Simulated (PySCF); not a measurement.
```xyz
34
charge 0, multiplicity 1
Zn    0.8667    0.0357    1.1787
C     1.9339    0.5208    2.7713
C     1.4071    1.7374    3.5324
N    -0.7348   -1.2010    0.8594
C    -1.8875   -0.8886    1.6833
C    -0.3945   -2.6066    0.9820
Zn   -0.8662   -0.5492   -1.0636
C    -2.0645   -0.7600   -2.6193
C    -1.7240    0.1555   -3.7929
N     0.8319    0.5673   -0.7907
C     1.9691    0.0677   -1.5400
C     0.6554    1.9873   -1.0289
H     1.9751   -0.3528    3.4458
H     2.9766    0.7018    2.4554
H     0.3789    1.5832    3.9008
H     1.3841    2.6423    2.9021
H     2.0234    1.9862    4.4156
H    -1.7024   -1.0978    2.7563
H    -2.1533    0.1791    1.6019
H    -2.7838   -1.4716    1.3901
H     0.4836   -2.8564    0.3617
H    -1.2220   -3.2696    0.6574
H    -0.1479   -2.8877    2.0259
H    -3.1065   -0.5907   -2.2932
H    -2.0375   -1.8166   -2.9424
H    -1.7900    1.2215   -3.5175
H    -2.3952    0.0118   -4.6594
H    -0.6966   -0.0074   -4.1596
H     2.9145    0.5757   -1.2597
H     2.1170   -1.0119   -1.3626
H     1.8442    0.2043   -2.6335
H     0.4821    2.2132   -2.1003
H     1.5382    2.5795   -0.7129
H    -0.2130    2.3764   -0.4704
```

Describe the molecule in this file.

The molecule is C₈H₂₂N₂Zn₂.

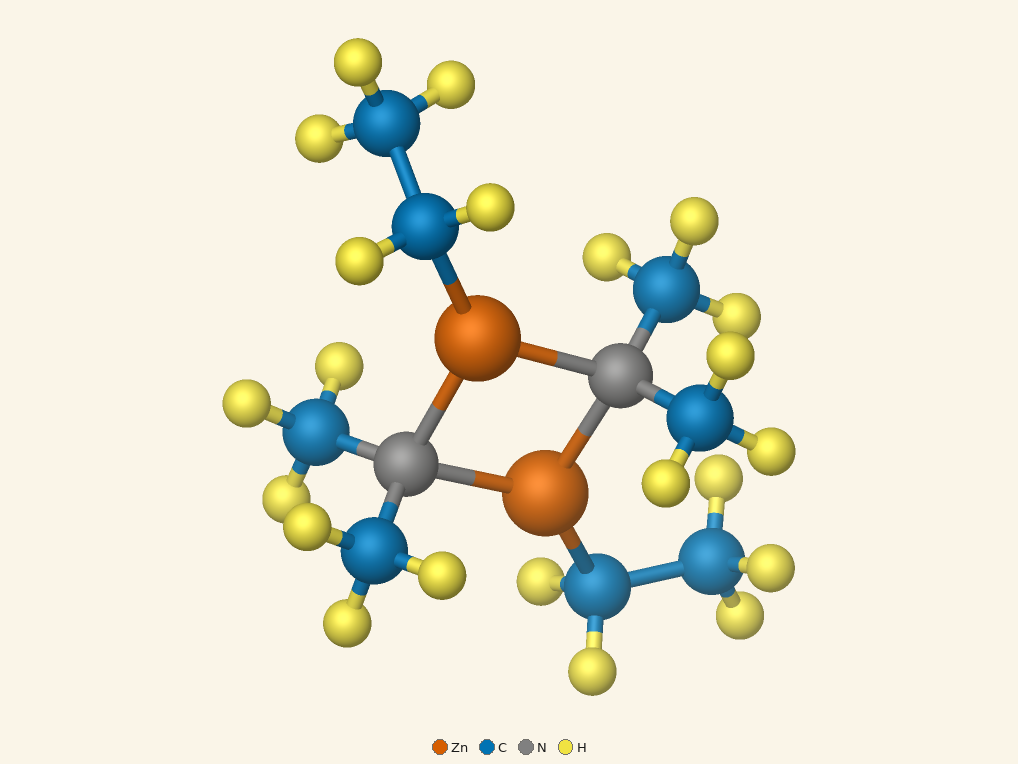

Figure drawn from computed geometries.

Timing: the TDDFT CAM-B3LYP/def2-SVPD run behind this (34 atoms in its input) took 4.6 min of wall time on 2 threads of Intel Xeon 6975P-C, with a peak memory of 4.6 GiB. The host was shared with other jobs, which can slow a run.
